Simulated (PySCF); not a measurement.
**Run report: C$_{5}$H$_{12}$O, NMR shielding calculation**

The run: NMR shielding calculation of C$_{5}$H$_{12}$O, SMILES CCCOCC. Method and program: GIAO PBE0/pcSseg-1 NMR shielding, non-relativistic, IEF-PCM chloroform (PySCF 2.14.0).

The geometry comes from this level: GFN2-xTB. Figures and captions count atoms from 1; the log counts them from 0 in places.

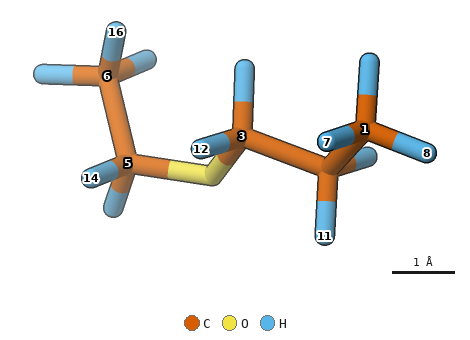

The structure (stick view, seen at a tilt; atoms are numbered from 1 in the order of the input).

### Key numbers

```tsv
quantity	value
outcome	converged
total energy	−272.613266 hartree
HOMO	−7.25 eV
LUMO	1.70 eV
dipole moment	1.51 D
isotropic shielding, C	111.5 to 175.9 ppm
isotropic shielding, O	285.3 ppm
isotropic shielding, H	27.5 to 30.9 ppm
hardware	1 CPU thread, shared host
wall time	14 s
peak memory	1.1 GiB
```

### The input
```
{"job": {"xc": "PBE0", "basis": "pcSseg-1", "solvent": "chloroform", "kind": "nmr", "pop": false}, "charge": 0, "multiplicity": 1}
C     -2.790057     0.443010    -0.580420
C     -1.718425    -0.511080    -0.070792
C     -0.314944     0.006000    -0.368168
O      0.618920    -0.928168     0.128205
C      1.950300    -0.708778    -0.273746
C      2.610591     0.506019     0.377598
H     -2.709441     0.569877    -1.657971
H     -3.779946     0.055575    -0.353386
H     -2.687552     1.419804    -0.112433
H     -1.814494    -0.644540     1.007439
H     -1.832425    -1.490561    -0.537385
H     -0.179349     0.129339    -1.454983
H     -0.174364     0.988836     0.105850
H      2.000690    -0.613426    -1.370386
H      2.481012    -1.617896     0.021995
H      2.160456     1.431742     0.027210
H      3.668189     0.520530     0.128351
H      2.502080     0.450034     1.457904
```

The first line tells a small driver script what to run in PySCF; the rest is the geometry in Å.

Command:
```bash
OMP_NUM_THREADS=1 python <driver script> task.json out
```

### Log
```
coarse grid: 13960 points
cycle   1  E = -272.4934809989  dE =  4.357e-01  |g| = 5.840e-01  |ddm| = 3.419e+00
cycle   2  E = -272.4525539249  dE =  4.093e-02  |g| = 7.659e-01  |ddm| = 1.136e+00
cycle   3  E = -272.5636770705  dE = -1.111e-01  |g| = 8.541e-02  |ddm| = 7.070e-01
cycle   4  E = -272.5648985368  dE = -1.221e-03  |g| = 3.031e-02  |ddm| = 7.020e-02
cycle   5  E = -272.5651040114  dE = -2.055e-04  |g| = 3.567e-03  |ddm| = 2.419e-02
cycle   6  E = -272.5651064708  dE = -2.459e-06  |g| = 9.346e-04  |ddm| = 2.953e-03
final grid: 131712 points
cycle   7  E = -272.6132325458  dE = -3.661e-05  |g| = 1.271e-02  |ddm| = 2.696e-02
cycle   8  E = -272.6132061297  dE =  2.642e-05  |g| = 1.762e-02  |ddm| = 1.908e-02
cycle   9  E = -272.6132652385  dE = -5.911e-05  |g| = 1.523e-03  |ddm| = 1.157e-02
cycle  10  E = -272.6132657250  dE = -4.864e-07  |g| = 1.229e-04  |ddm| = 1.380e-03
cycle  11  E = -272.6132657282  dE = -3.203e-09  |g| = 3.666e-05  |ddm| = 1.339e-04
cycle  12  E = -272.6132657284  dE = -2.549e-10  |g| = 1.617e-05  |ddm| = 4.066e-05
```

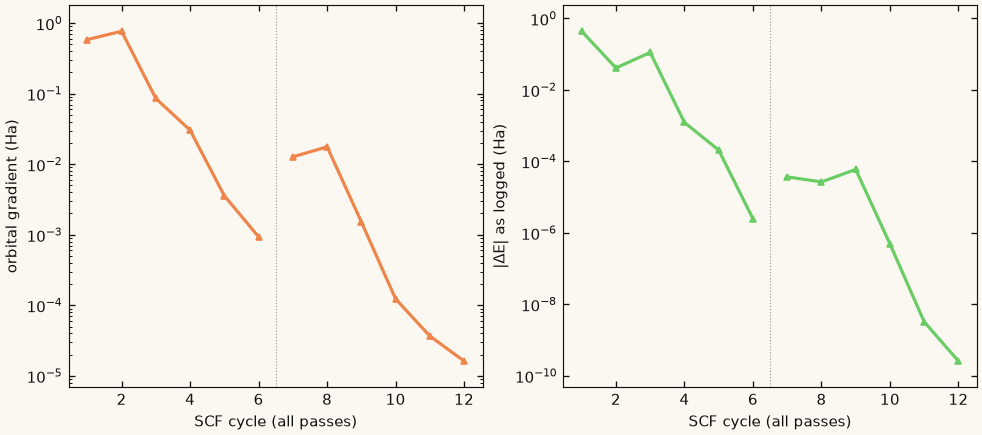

Convergence of the self-consistent field: orbital gradient and size of the energy change against the SCF cycle. The dotted line marks the change from a coarse to the final integration grid. The first 6 cycles use a coarse grid, the final grid takes over at cycle 7, and the field converges after 12 cycles in all.

```
converged SCF energy = -272.6132657284

GIAO shielding tensors (ppm)
atom      isotropic    diamagn.    paramagn.     s11        s22        s33       span
  0 C      175.853     246.501     -70.648    168.694    169.845    189.019     20.325
  1 C      159.014     247.825     -88.811    143.810    161.606    171.626     27.815
  2 C      111.549     248.534    -136.985     74.048    100.903    159.696     85.648
  3 O      285.251     400.342    -115.091    248.210    283.839    323.704     75.494
  4 C      116.609     242.839    -126.230     84.578     97.583    167.665     83.088
  5 C      171.431     249.577     -78.146    152.223    175.507    186.563     34.340
  6 H       30.885      29.178       1.707     26.546     29.026     37.083     10.536
  7 H       30.479      27.091       3.388     25.953     27.707     37.778     11.825
  8 H       30.864      29.664       1.200     26.469     29.149     36.974     10.506
  9 H       30.100      32.065      -1.965     25.558     29.831     34.912      9.355
 10 H       30.075      31.526      -1.451     25.623     29.682     34.919      9.296
 11 H       28.691      33.379      -4.688     25.110     29.029     31.935      6.825
 12 H       27.834      34.204      -6.370     22.746     29.345     31.412      8.665
 13 H       28.045      30.406      -2.362     23.071     28.480     32.583      9.513
 14 H       27.544      29.334      -1.789     22.064     27.461     33.108     11.043
 15 H       29.968      31.420      -1.452     25.448     30.012     34.443      8.995
 16 H       30.800      27.752       3.048     27.028     27.703     37.670     10.642
 17 H       30.651      30.380       0.271     27.068     28.578     36.307      9.240
```

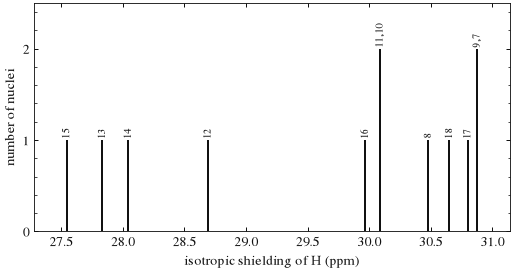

Isotropic shieldings of the hydrogen nuclei in this fixed geometry, labelled by atom number; shielding grows to the right, so chemical shift grows to the left. The least shielded is H15 (27.5 ppm), the most shielded H7 (30.9 ppm).

Hardware: one thread of Arm Neoverse V2. The machine was shared with other jobs.
